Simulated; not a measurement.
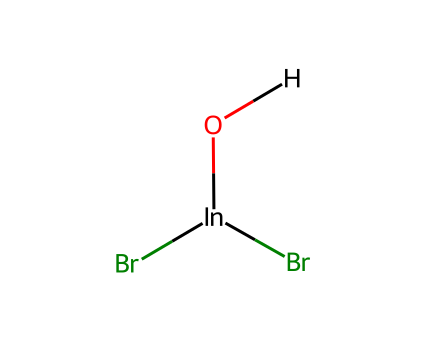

2D structure.

> Give its SMILES.

[OH][In]([Br])[Br]

> What is the molecular formula?

Br2HInO.

> An optimisation with PBE0-D4/def2-TZVP gave a structure of which point group?

Cs.

The parts below concern this one geometry. Atoms keep their numbers from picture to picture. The geometry was computed by an optimisation with PBE0-D4/def2-TZVP.

## Geometry

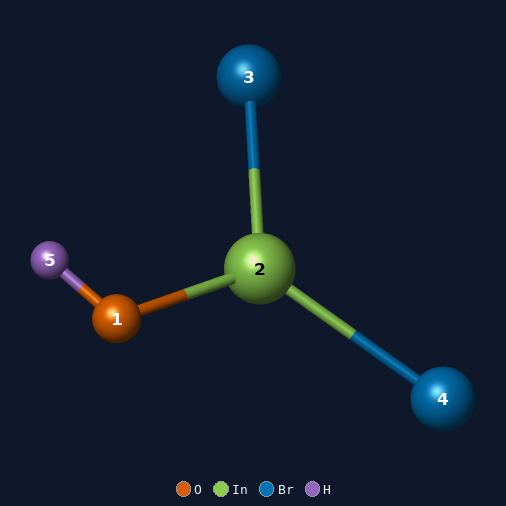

List the bonds and their lengths.

```json
{"bond": "O1–In2", "length (Å)": "1.964"}
{"bond": "O1–H5", "length (Å)": "0.962"}
{"bond": "In2–Br3", "length (Å)": "2.448"}
{"bond": "In2–Br4", "length (Å)": "2.431"}
```

## Vibrations

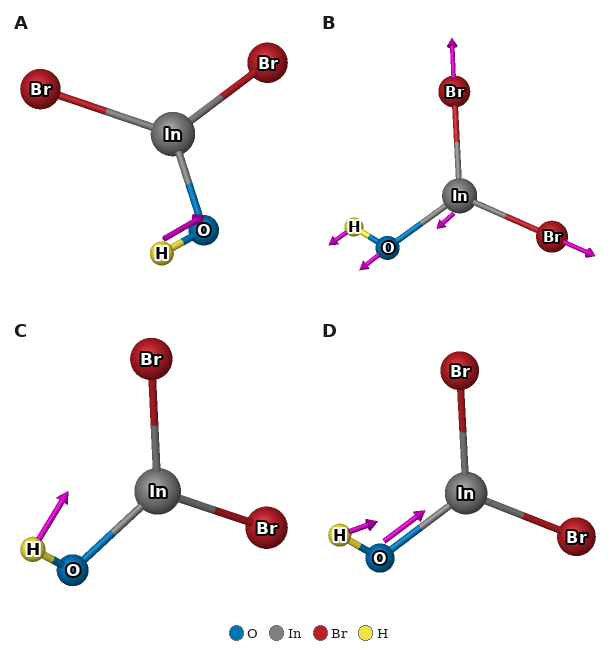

4 normal modes of one molecule or complex, as arrows. Harmonic vibrations computed with RKS PBE0-D4/def2-TZVP, core potentials on In at a stationary point of the same level.

> Match the panels to the wavenumbers 236 cm⁻¹, 621 cm⁻¹, 847 cm⁻¹, 3873 cm⁻¹.

A: 3873 cm⁻¹, O–H stretching
B: 236 cm⁻¹, in-phase stretching of 2 In–Br bonds
C: 847 cm⁻¹, H–O–In bending
D: 621 cm⁻¹, In–O stretching

## Dipole moment

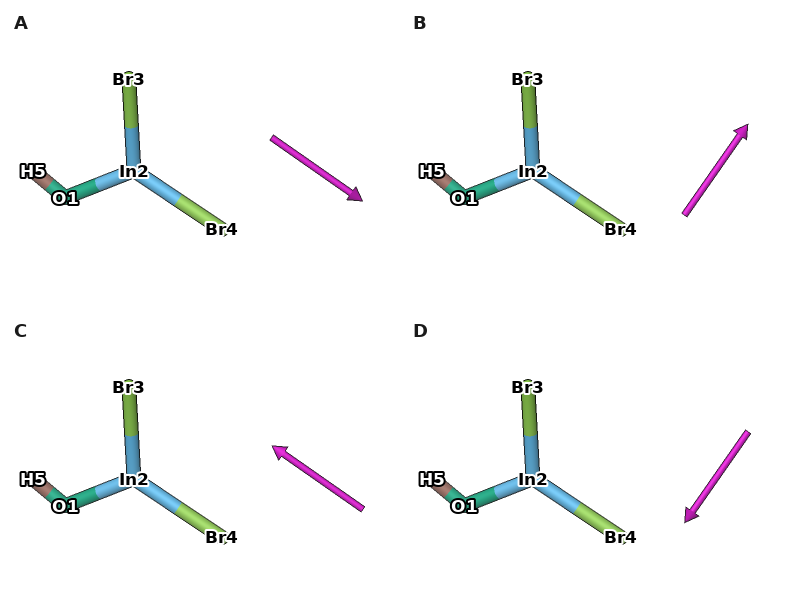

The same molecule four times, each with an arrow. Properties computed with RKS PBE0-D4/def2-TZVP, core potentials on In.

> Which arrow points along the dipole moment, from the negative to the positive end?

C. The dipole moment is 1.18 D; it points from the side of Br4 to the side of H5 (the outermost atoms at the two ends).

## Charges

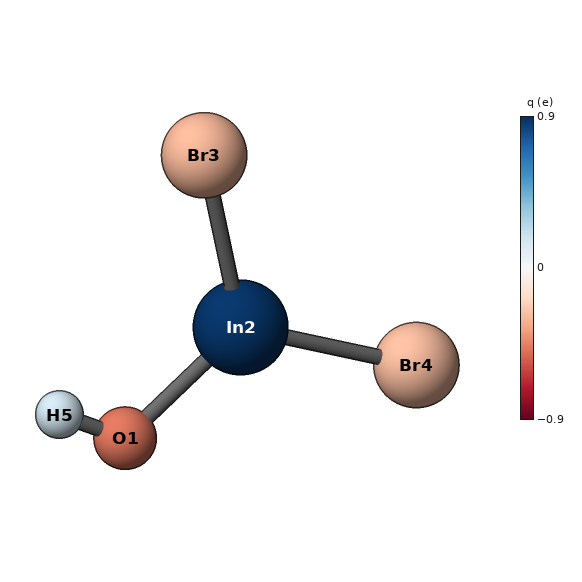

Atoms are coloured by their Mulliken charges. Properties computed with RKS ωB97M-V/def2-TZVPP, core potentials on In.

Give the Mulliken charges atom by atom.

```csv
atom,value (e)
O1,−0.48
In2,0.87
Br3,−0.29
Br4,−0.28
H5,0.18
```

Mulliken values depend strongly on the basis set and can even reverse the polarity of a bond.

Wall time of the runs with 5 atoms in the input: wB97M-V/def2-TZVPP single point, 13 s; PBE0-D4/def2-TZVP relaxation, 31 s; PBE0-D4/def2-TZVP vibrational analysis, 1.7 min. They ran on 4 threads of Arm Neoverse V1. Launch command: `dft run in.yaml --threads 4 --pin off --events-out ev --progress --plain --max-ram 10444MiB`. This isn't a like-for-like benchmark. The hosts were shared, and the program was a development build.
